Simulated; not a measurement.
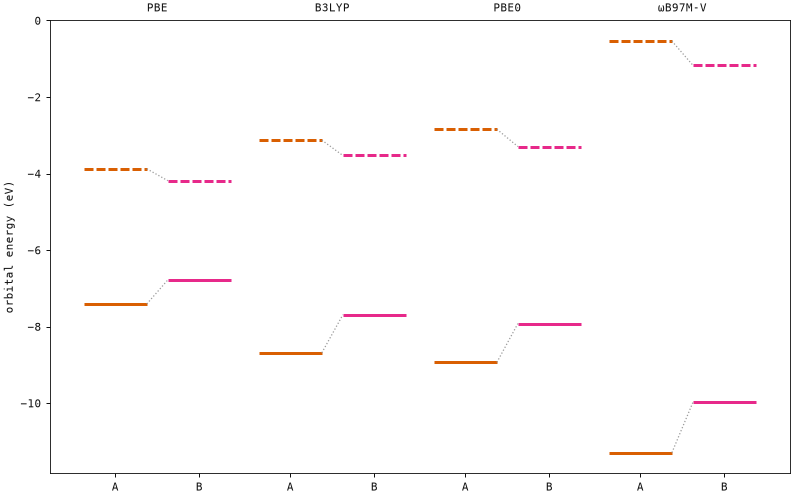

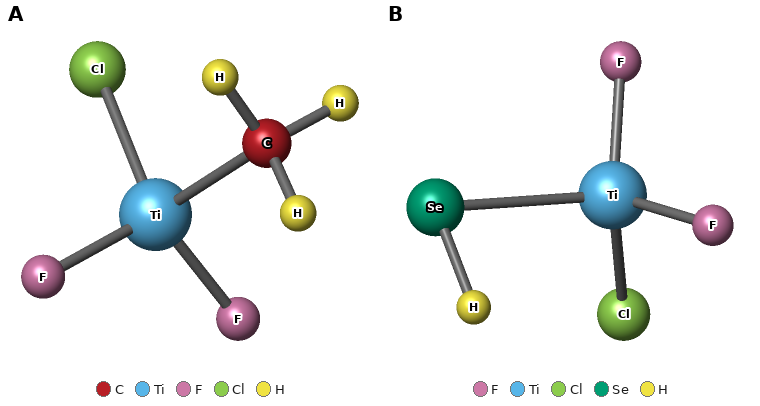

One change: A, CH₃ClF₂Ti (SMILES [CH3][Ti]([F])([F])[Cl]), becomes B, TiHSeClF₂ (SMILES [F][Ti]([F])([Cl])[SeH]). CH₃ on Ti is replaced by SeH. HOMO (solid) and LUMO (dashed) computed in def2-TZVPP at PBE0-D4/def2-TZVP geometries, both minima by their frequencies, gas phase.

**What does the change do to HOMO and LUMO?**

PBE: the HOMO rises by 0.63 eV, the LUMO falls by 0.31 eV, and the separation goes from 3.53 to 2.59 eV. B3LYP: the HOMO rises by 0.99 eV, the LUMO falls by 0.40 eV, and the separation goes from 5.56 to 4.16 eV. PBE0: the HOMO rises by 1.01 eV, the LUMO falls by 0.45 eV, and the separation goes from 6.09 to 4.63 eV. ωB97M-V: the HOMO rises by 1.31 eV, the LUMO falls by 0.63 eV, and the separation goes from 10.76 to 8.81 eV.

**Do the functionals agree on the effect?**

They agree on the direction for both levels; the HOMO shift lies between 0.63 and 1.31 eV and the LUMO shift between −0.63 and −0.31 eV, while the separations themselves differ by up to 7.2 eV between functionals.
